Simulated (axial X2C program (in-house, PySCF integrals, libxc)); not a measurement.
**Run report: IrN⁻, relativistic diatomic calculation**

- system: IrN⁻, single determinant with M_S = 1/2 and |Λ| = 1.
- method: HF, spin-free X2C-1e, Ir dyall-av3z, N dyall-av3z (cores contracted) (axial X2C program (in-house, PySCF integrals, libxc))

### Input file
```
{"zs": [77, 7], "q": -1, "bas": ["dyall-av3z", "dyall-av3z"], "levels": ["PBE0", "HF", "B97-3", "BHandHLYP"], "cc": false, "r0": 1.75, "npts": 10, "nst": 2, "ntry": 6}
```

The line is the task of a batch: nuclear charges, charge, bases, the levels to run, a first guess of the distance and further settings. This report covers HF without spin-orbit coupling. The log is that of the reference distance 1.637 Å.

Hardware: 1 thread of Arm Neoverse N1, 54 GiB of memory available, shared host.

The run was one of a batch that the task file lists, launched with:
```bash
python <driver script> task.json out
```

### The program's output
```
spin-free X2C-1e  HF
basis functions 226  fitting functions 1216  grid points 5073
iter        total energy     max residual
   1     -17878.546264313     1.09e+00
   2     -17878.590199332     1.53e-02
   3     -17878.592566995     8.01e-02
   4     -17878.593769340     2.77e-02
   5     -17878.594148309     2.02e-02
   6     -17878.594591862     2.71e-02
   7     -17878.594953550     6.05e-03
   8     -17878.595178553     5.98e-03
   9     -17878.595360772     9.26e-03
  10     -17878.595489124     6.50e-03
  11     -17878.595570079     9.33e-04
  12     -17878.595599819     1.67e-03
  13     -17878.595617197     1.56e-03
  14     -17878.595653099     1.06e-03
  15     -17878.595829291     4.61e-03
  16     -17878.595922191     8.25e-03
  17     -17878.596221078     8.58e-03
  18     -17878.597894897     1.52e-02
  19     -17878.599445474     6.14e-03
  20     -17878.600152236     4.65e-03
  21     -17878.600411098     2.54e-03
  22     -17878.600585177     2.08e-03
  23     -17878.600634685     1.26e-03
  24     -17878.600649827     3.58e-04
  25     -17878.600656289     2.41e-04
  26     -17878.600657957     1.72e-04
  27     -17878.600658238     5.09e-05
  28     -17878.600658291     1.51e-05
  29     -17878.600658300     1.37e-05
  30     -17878.600658302     3.87e-06
  31     -17878.600658302     1.23e-06
converged
one-electron -24891.69702236  Coulomb 7193.14123814  exact exchange -354.28220865  xc functional 0.00000000  nuclear repulsion 174.23733457
```

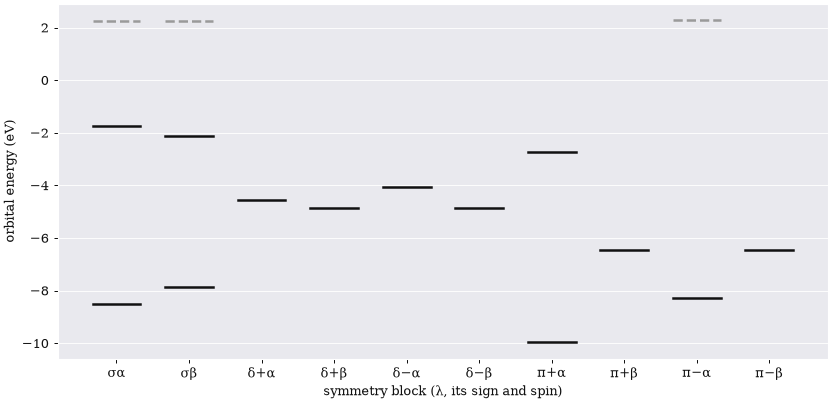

*Orbital energies near the frontier at 1.64 Å, filled (solid) and empty (dashed); a label such as π−α means λ = −1 and α spin.*

The highest filled orbital (σα; 60 % Ir s, 14 % Ir p) lies at −1.76 eV, the lowest empty one (σα; 99 % Ir p) at 2.23 eV.

### What the run reported

```tsv
quantity	value
outcome	not converged in a step after the SCF shown
largest ⟨S²⟩ along the curve	1.50
wall time	8.5 s
peak memory	0.48 GiB
```

### What went wrong

The SCF whose log is shown converged, but a later step did not. The run therefore gave no full result. Hartree–Fock lacks correlation, so it usually binds too weakly. ⟨S²⟩ reaches 1.50 where a pure state of this multiplicity has 0.75, so the determinant is spin-contaminated.
